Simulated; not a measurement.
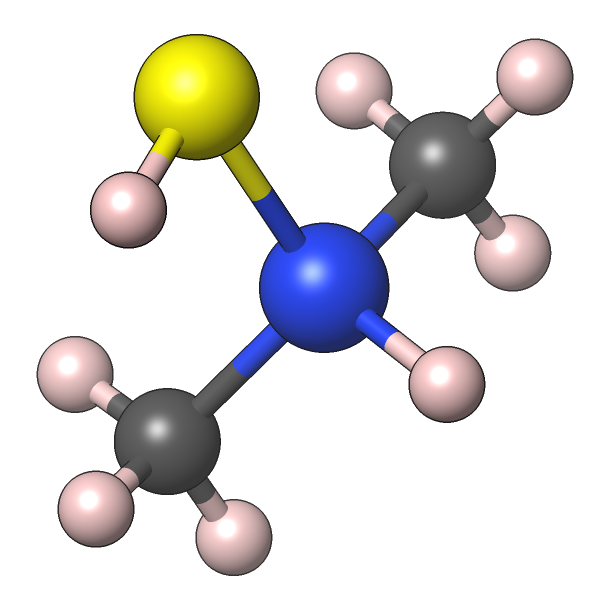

Rendered structure (ball-and-stick style). Colours: silicon blue, sulfur yellow, hydrogen pink, carbon dark grey.

The computed structure is the end point of a PBE0-D4/def2-TZVP optimisation.

What does the picture show?

It has 12 atoms: 2 carbon, 8 hydrogen, 1 sulfur and 1 silicon (C2H8SSi). The point group is C1. Coordination: 1 Si tetrahedral; 1 S bent; 2 C tetrahedral.

More results for the same structure follow; atom numbers are the same in all pictures, views and colours differ.

### Shape

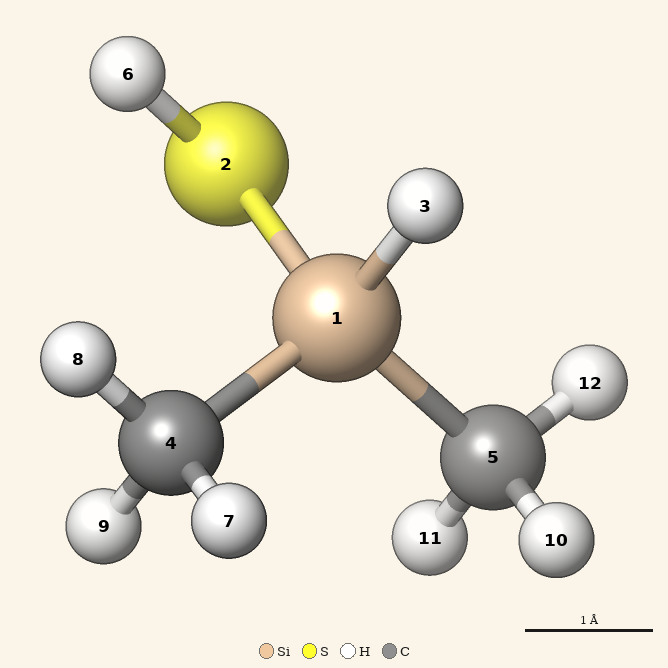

Give the bond lengths.

| bond | length (Å) |
| --- | --- |
| Si1–S2 | 2.150 |
| Si1–H3 | 1.490 |
| Si1–C4 | 1.866 |
| Si1–C5 | 1.865 |
| S2–H6 | 1.343 |
| C4–H7 | 1.094 |
| C4–H8 | 1.092 |
| C4–H9 | 1.092 |
| C5–H10 | 1.093 |
| C5–H11 | 1.093 |
| C5–H12 | 1.092 |

### Vibrations

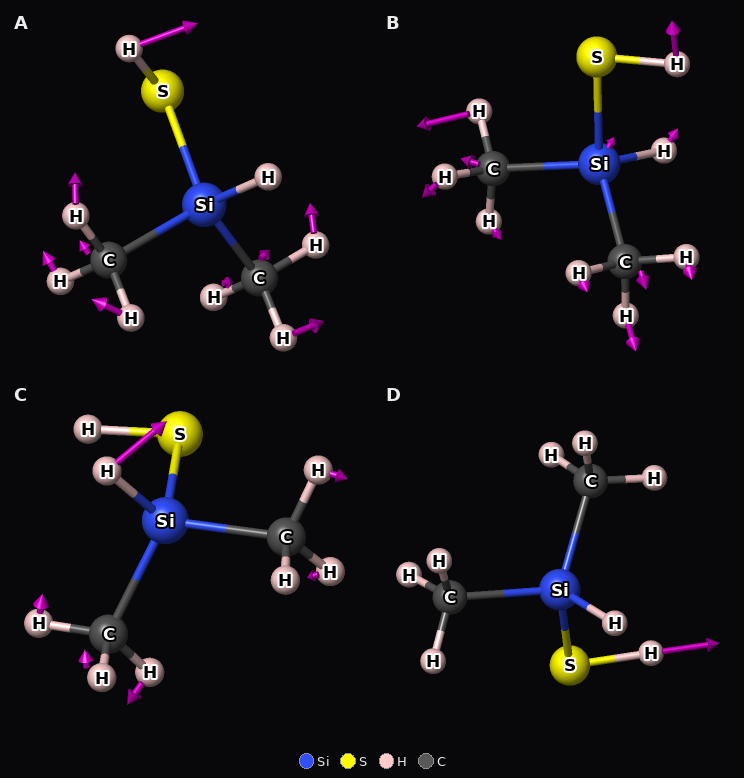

4 normal modes of one molecule or complex, as arrows. Harmonic vibrations computed with RKS PBE0-D4/def2-TZVP at a stationary point of the same level.

Question: Match the panels to the wavenumbers 202 cm⁻¹, 671 cm⁻¹, 911 cm⁻¹, 2712 cm⁻¹.

Answer: A: 202 cm⁻¹
B: 671 cm⁻¹
C: 911 cm⁻¹, C–Si–H bending
D: 2712 cm⁻¹, S–H stretching

### Electronic properties

Method: RKS PBE0-D4/def2-TZVP.

Computed properties:

- dipole moment: 1.57 D
- dispersion correction: −21.4 kJ/mol

### Charges

The questions are on Mulliken charges. Method: RKS PBE0-D4/def2-TZVP.

Give the Mulliken charges atom by atom.

```
atom  value (e)
 Si1       0.34
  S2      −0.35
  H3      −0.03
  C4      −0.47
  C5      −0.50
  H6       0.16
  H7       0.14
  H8       0.14
  H9       0.14
 H10       0.14
 H11       0.14
 H12       0.15
```

Mulliken values depend strongly on the basis set and can even reverse the polarity of a bond.

Wall time of the runs with 12 atoms in the input: PBE0-D4/def2-TZVP, 17 s; PBE0-D4/def2-TZVP vibrational analysis, 57 s. They ran on 4 threads of AMD EPYC 9R45. Launch command: `dft run in.yaml --threads 4 --pin off --events-out ev --progress --plain --max-ram 9574MiB`. Each time covers all that its run computed. The hosts were shared, and the program was a development build.
